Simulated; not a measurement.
# CuI: band-structure calculation (part 1 of 2)

The run: band-structure calculation of CuI (2 atoms in the cell). Method and program: DFT, HSE06, plane waves, PAW, no spin polarisation (unnamed code).

The structure was built on a prototype by a generator. The geometry comes from this level: r2SCAN (a point of a series of strains).

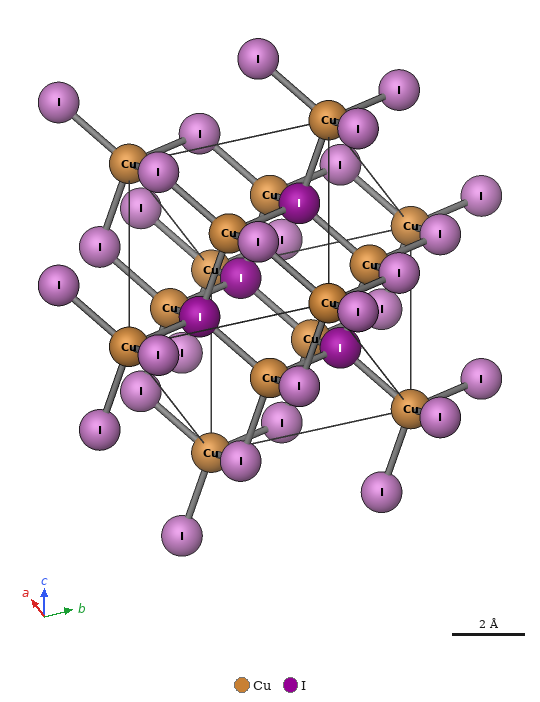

*The structure as given in the input (ball-and-stick view of the cell 4 times as large as that of the calculation, set on its symmetry axes, seen at an oblique angle; neighbours outside the cell are drawn fainter).*

**The input**
```yaml
crystal:
  lattice:
    - [0.0, 3.0120291186, 3.0120291186]
    - [3.0120291186, 0.0, 3.0120291186]
    - [3.0120291186, 3.0120291186, 0.0]
  atoms:
    - { symbol: Cu, position: [0.0, 0.0, 0.0] }
    - { symbol: I, position: [0.25, 0.25, 0.25] }
kpoints:
  mp_grid: { grid: [6, 6, 6] }
  band_path:
    path:
      - [0.0, 0.0, 0.0]
      - [-0.5, -0.5, 0.0]
      - [-0.375, -0.375, 0.25]
      - [-0.375, 0.0, 0.375]
      - [0.0, 0.0, 0.5]
      - [-0.5, -0.25, 0.25]
    npoints: 1
hamiltonian:
  xc: hse06
scf:
  occupations: { method: fixed }
  n_extra_bands: 4
output:
  forces: true
  stress: true
  eigenvalues: true
  write_density: true
  write_potential: true
  elf: true
  volumetric_format: npy
```

Machine: 4 threads of Arm Neoverse V2, 24 GiB of memory available, shared host.

Launched with:
```bash
dft run input.yaml --threads 4 --pin off --max-ram 4608MiB --backend cpu --events-out ev --progress --plain --runs-dir out
```

**What the program printed**
```
Warning: output.stress: scf.convergence.dr2_threshold = 1e-7 eV (the SCF's general default) is looser than the 2e-10 eV advised for a printed stress (1e-10 eV for each atom of the cell: 2). What an SCF threshold leaves in a stress goes as its square root, and in the free energy as the threshold itself, and one threshold admits the most on a small cell: of the crystals measured, under no hybrid functional and no lock of the moments, on runs that ended without the residual-converged pass, on stresses that held no estimate of that error, the worst erred by over 100 MPa in a component at 1e-7 eV an atom and by under 5 at 1e-10. Set scf.convergence.dr2_threshold to 2e-10 eV or tighter. The threshold is an SCF's pass mark: one that does not reach it within its budget of iterations ends unconverged, or closes short of it on a stop that the run arms, and scf.convergence.dr2_threshold's page says what that costs each kind of run
Warning: output.stress: scf.exx.energy_threshold = 1e-6 eV is looser than the 2e-8 eV advised for a stress under a hybrid functional (1e-8 eV for each atom of the cell: 2). Every SCF of the exchange loop can meet its threshold on dr2 while the loop round them stops early: no threshold on dr2 bounds what that leaves in the stress. Set scf.exx.energy_threshold to 2e-8 eV or tighter. The threshold is the loop's pass mark: a loop that does not reach it within its budget of cycles ends unconverged, and scf.exx.energy_threshold's page has the law
scf.n_extra_bands = 4 over 18 filled bands (N_el = 36.0): the run solves 22 bands
Engine: dft, aarch64-unknown-linux-gnu
Pseudopotentials: kind: paw
Pseudopotential: Cu, paw, valence charge 19, recommended cutoff 420 eV (normal), Cu.paw
Pseudopotential: I, paw, valence charge 17, recommended cutoff 420 eV (normal), I.paw
Functional definition: HSE06
  parameter a = 0.25
  parameter omega = 0.11/bohr
  exchange = pbe_x - a*pbe_x_sr(omega) + a*exact_x_sr(omega)
  correlation = pbe_c
davidson cushion auto → on  (no smearing: the cushion is to keep the highest requested band from converging to the state above it; pin scf.eigensolver.cushion to override)
Crystal: 2 atoms, lattice volume = 54.652 Å³
Basis set: ecut = 420 eV, 1067 PW (Γ), exchange–correlation on 60×60×60 points (8 copies of the dense FFT grid, shifted against one another)
Bands: 22, of which v1, the nominal top of the filled ones, is band 18 counted from 1 (17 counted from 0)
Symmetry: 24 space group operations
Space group: F-43m (ITA 216), of the structure as read, at distance tolerance 3.8e-5 Å
k-points: 16 of 216 (time reversal used)
Non-local potential: Cu, projectors of the file, l = 0: 3, l = 1: 2, l = 2: 3, l = 3: 1
Non-local potential: I, projectors of the file, l = 0: 2, l = 1: 2, l = 2: 2, l = 3: 2
PAW form: soft (Blöchl's): semilocal exchange-correlation on the pseudo side does not see the compensation charge
PAW frozen core: Cu, regenerated for the run's functional, and the local potential with it (the file was generated under x = pbe(κ = 0.804, μ = 0.2195149727645171), c = pbe(β = 0.06672455060314922))
PAW frozen core: I, regenerated for the run's functional, and the local potential with it (the file was generated under x = pbe(κ = 0.804, μ = 0.2195149727645171), c = pbe(β = 0.06672455060314922))
PAW one-centre angular grid: Cu, 590 points (default); XC on 64 Gauss nodes
PAW one-centre angular grid: I, 590 points (default); XC on 96 Gauss nodes
Initial density: superposition of atomic densities (neutral atoms: chi_scale 0, normalization atom), corrected by the library's trained network
Initial wavefunctions: pseudopotential atomic-orbital guess
Functional: x = pbe(κ = 0.804, μ = 0.2195149727645171), c = pbe(β = 0.06672455060314922), warm-up for x = pbe(κ = 0.804, μ = 0.2195149727645171) + 0.25 (exact − pbe) at short range (hse, ω = 0.20786987370883472 Å⁻¹), c = pbe(β = 0.06672455060314922); HSE06 as pw.x's `hse` composes it (authors' and Libxc's form: `xc: wpbeh`)
SCF iter   1: F=—  HF=-14138.359042 eV  |F-HF|=—  |Δ(HF+E_count)|=         —  Δρ=6.35e-4  dr2=3.36e-4  ethr=1.77e-3  ⟨swp⟩=8.2  Hψ=1639  notcnv=0
preconditioner: auto → none  [insulator: Δε(μ)=1.177 eV  Ē_g=9.061 eV  n_scr=14 (ndim 8)  ℏωp=21.3 eV  f_vac=0.172]
iter 2 solved again at ethr=3.20e-8 eV; its pass at ethr=9.34e-7 eV (dr2=1.15e-5 eV) is discarded
SCF iter   2: F=-14138.359418 eV  HF=-14138.359375 eV  |F-HF|=4.32e-5  |Δ(HF+E_count)|=   3.32e-4  Δρ=1.87e-4  dr2=1.15e-5  ethr=3.20e-8  ⟨swp⟩=2.7  Hψ=2255  notcnv=0  defer=2
SCF 1 stopped early in 2 iterations: F = -14138.359418 eV  dr2 = 1.15e-5
  greatest PAW one-centre occupation: 1.000 electrons in one spin orbital (limit 2), on the Cu atom at site 0 (counted from 0), in its partial waves of l = 0
Initial density: handed on by an earlier stage of this run
Initial wavefunctions: those handed on with the density
Functional: x = pbe(κ = 0.804, μ = 0.2195149727645171) + 0.25 (exact − pbe) at short range (hse, ω = 0.20786987370883472 Å⁻¹), c = pbe(β = 0.06672455060314922); HSE06 as pw.x's `hse` composes it (authors' and Libxc's form: `xc: wpbeh`)
Exchange kernel: α = 0.2500, screened, ω = 0.2079 Å⁻¹, Wigner–Seitz truncation, v(0) = 1046.8195 eV·Å³, q-mesh 6×6×6, nearest image of the exchange supercell L = 25.56 Å, pair-density grid 18×18×18, without the augmentation charges, whose exchange is taken in its separable form by FFT convolution over the k-point mesh (sized by the pseudopotential files, 24×24×24 at the most), smooth part of the exact exchange by density-matrix convolution
Frozen-core exchange: fock
SCF iter   1: F=—  HF=-14142.511381 eV  |F-HF|=—  |Δ(HF+E_count)|=         —  Δρ=3.26e-2  dr2=3.94e-1  ethr=3.19e-7  ⟨swp⟩=7.4  Hψ=1958  notcnv=0
preconditioner: auto → none  [insulator: Δε(μ)=2.884 eV  Ē_g=11.246 eV  n_scr=14 (ndim 8)  ℏωp=21.3 eV  f_vac=0.171]
SCF iter   2: F=—  HF=-14142.521291 eV  |F-HF|=—  |Δ(HF+E_count)|=   9.91e-3  Δρ=2.75e-2  dr2=2.92e-1  ethr=3.19e-7  ⟨swp⟩=6.1  Hψ=1673  notcnv=0
SCF iter   3: F=—  HF=-14142.430261 eV  |F-HF|=—  |Δ(HF+E_count)|=   9.10e-2  Δρ=5.69e-3  dr2=1.33e-2  ethr=3.19e-7  ⟨swp⟩=5.8  Hψ=1586  notcnv=0
SCF iter   4: F=—  HF=-14142.443007 eV  |F-HF|=—  |Δ(HF+E_count)|=   1.27e-2  Δρ=2.80e-3  dr2=2.89e-3  ethr=3.19e-7  ⟨swp⟩=4.6  Hψ=1403  notcnv=0
SCF iter   5: F=—  HF=-14142.442460 eV  |F-HF|=—  |Δ(HF+E_count)|=   5.47e-4  Δρ=1.55e-4  dr2=4.13e-5  ethr=3.19e-7  ⟨swp⟩=4.0  Hψ=1196  notcnv=0
SCF iter   6: F=—  HF=-14142.442699 eV  |F-HF|=—  |Δ(HF+E_count)|=   2.39e-4  Δρ=2.20e-4  dr2=3.13e-5  ethr=3.34e-8  ⟨swp⟩=4.2  Hψ=1312  notcnv=0
SCF iter   7: F=-14142.442688 eV  HF=-14142.442688 eV  |F-HF|=1.93e-7  |Δ(HF+E_count)|=   1.07e-5  Δρ=2.73e-5  dr2=1.22e-6  ethr=3.34e-8  ⟨swp⟩=3.9  Hψ=990  notcnv=0
SCF 2 stopped early in 7 iterations: F = -14142.442688 eV  dr2 = 1.22e-6
  greatest PAW one-centre occupation: 1.000 electrons in one spin orbital (limit 2), on the Cu atom at site 0 (counted from 0), in its partial waves of l = 1
hybrid outer 1: dexx = +1.575e-2 eV, tail = 1.01e-4 eV
Exchange kernel: α = 0.2500, screened, ω = 0.2079 Å⁻¹, Wigner–Seitz truncation, v(0) = 1046.8195 eV·Å³, q-mesh 6×6×6, nearest image of the exchange supercell L = 25.56 Å, pair-density grid 18×18×18, without the augmentation charges, whose exchange is taken in its separable form by FFT convolution over the k-point mesh (sized by the pseudopotential files, 24×24×24 at the most), smooth part of the exact exchange by density-matrix convolution
Frozen-core exchange: fock
SCF iter   1: F=—  HF=-14142.442538 eV  |F-HF|=—  |Δ(HF+E_count)|=         —  Δρ=1.15e-4  dr2=3.41e-6  ethr=1.40e-6  ⟨swp⟩=3.0  Hψ=843  notcnv=0
preconditioner: auto → none  [insulator: Δε(μ)=2.669 eV  Ē_g=10.881 eV  n_scr=14 (ndim 8)  ℏωp=21.3 eV  f_vac=0.181]
SCF iter   2: F=—  HF=-14142.442539 eV  |F-HF|=—  |Δ(HF+E_count)|=   5.73e-7  Δρ=2.15e-5  dr2=1.80e-7  ethr=9.10e-9  ⟨swp⟩=4.0  Hψ=1243  notcnv=0
SCF iter   3: F=—  HF=-14142.442539 eV  |F-HF|=—  |Δ(HF+E_count)|=   4.53e-7  Δρ=9.75e-6  dr2=7.55e-8  ethr=3.01e-10  ⟨swp⟩=4.4  Hψ=1178  notcnv=0  defer=1
SCF iter   4: F=-14142.442539 eV  HF=-14142.442539 eV  |F-HF|=6.38e-9  |Δ(HF+E_count)|=   2.12e-8  Δρ=2.44e-6  dr2=3.26e-9  ethr=1.79e-10  ⟨swp⟩=3.0  Hψ=904  notcnv=0
SCF 3 converged in 4 iterations: F = -14142.442539 eV  dr2 = 3.26e-9
  Residual-converged pass: ⟨swp⟩=3.2  Hψ=847  notcnv=0  max |occ|·‖R‖ = 2.4e-6 eV (tolerance 2.4e-6 eV)  dr2=3.26e-9  dr2_onsite=6.87e-9  max |Δocc| = 0.0e0
```

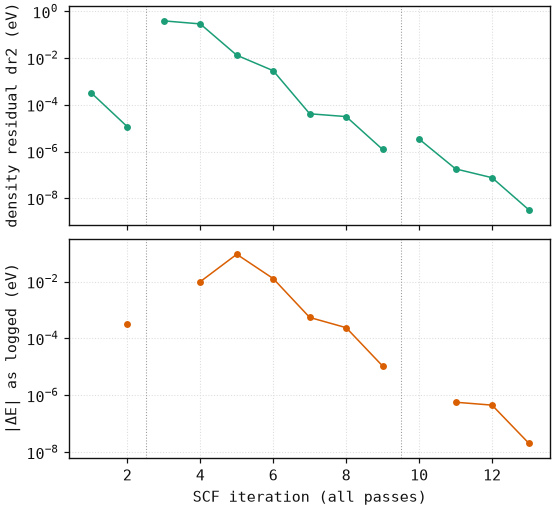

*Convergence of the self-consistent field: density residual dr2 and size of the energy change against the SCF iteration. The run starts with a semilocal functional; after that each stretch between dotted lines is one SCF of the hybrid functional between two exact rebuilds of the exchange operator by the outer loop. Early passes are stopped at a loose threshold.*

The passes take 2, 7 and 4 iterations.

```
hybrid outer 2: dexx = +5.943e-7 eV, tail = 7.62e-8 eV, Δε = 6.10e-3 eV (about 2.64e-4 eV left of the loop's levels)
NSCF: frozen V_eff on 6 k-points
hybrid SCF converged: 2 outer / 11 inner (+2 warm-up), last move |dexx| = 5.94e-7 eV, tail = 7.62e-8 eV
Stability not checked: this state was not tested for a lower state beside it, because the functional holds exact exchange (a hybrid, or Hartree-Fock), whose exchange loop this test does not read (fock_operator; see scf.lower_state_search)
Free energy (F): -14142.442539 eV
Frozen-core exchange: fock
Harris-Foulkes:  -14142.442539 eV  (|F-HF|=6.38e-9)
Internal energy: -14142.442539 eV  (E = F + TS)
E sigma→0 (E₀):  -14142.442539 eV
Fermi energy:    7.470515 eV
--- Per-component energies (eV) ---
  E_band       = -953.067231
  E_kinetic    = 490.335456
  E_local      = -7602.817992  (includes V_loc(G=0)·N_el)
  E_nonlocal   = 323.920545
  E_hartree    = 3547.726522
  E_xc         = -173.058410
  E_vxc        = -192.293417  (∫ρ·V_xc dr)
  E_exx        = -159.846576  (= α·E_x^exact, valence–valence)
  E_paw        = -6387.134213  (= ΣΔE_a)
  E_vpaw       = -747.977595  (= ΣTr[D̂ρ^β])
  E_aug_tail   = 0.000228  (compensation charges beyond the density's cutoff)
  E_ewald      = -4180.985310
  E_core_change = -0.582787  (= ΣΔE_core)
  E_smearing   = -0.000000  (= −TS)
  E_closure    = -0.000003  (closes the sum)
  Σ components = -14142.442539   (vs F -14142.442539, Δ=1.82e-12)
--- Forces (eV/Å), atoms counted from 1 ---
  atom   1  Cu     0.00000000     0.00000000    -0.00000000
  atom   2  I     -0.00000000     0.00000000     0.00000000
  max |Σ_I F_I| component: 1.39e-17 eV/Å
--- Stress (GPa, compression-positive) ---
        1.395578       0.000000      -0.000000
        0.000000       1.395578       0.000000
        0.000000       0.000000       1.395578
  P = ⅓ Tr σ = 1.3956 GPa (13.956 kbar)
--- Band table (eV; the first three rows and the last of 16) ---
  k-point 0: bands = ["-109.1967", "-65.0571", "-65.0571", "-65.0571", "-40.3512", "-40.3512", "-40.3512", "-40.3443", "-40.3443", "-7.3730", "3.3760", "3.3760", "3.3760", "4.8847", "4.8847", "7.4705", "7.4705", "7.4705", "10.1403", "13.7755", "13.7755", "13.7755"]
```

Cost: the HSE06 single point behind this (2 atoms in its input) took 37 s on 4 threads of Arm Neoverse V2. The machine was shared with other jobs. The unnamed code was a development build.
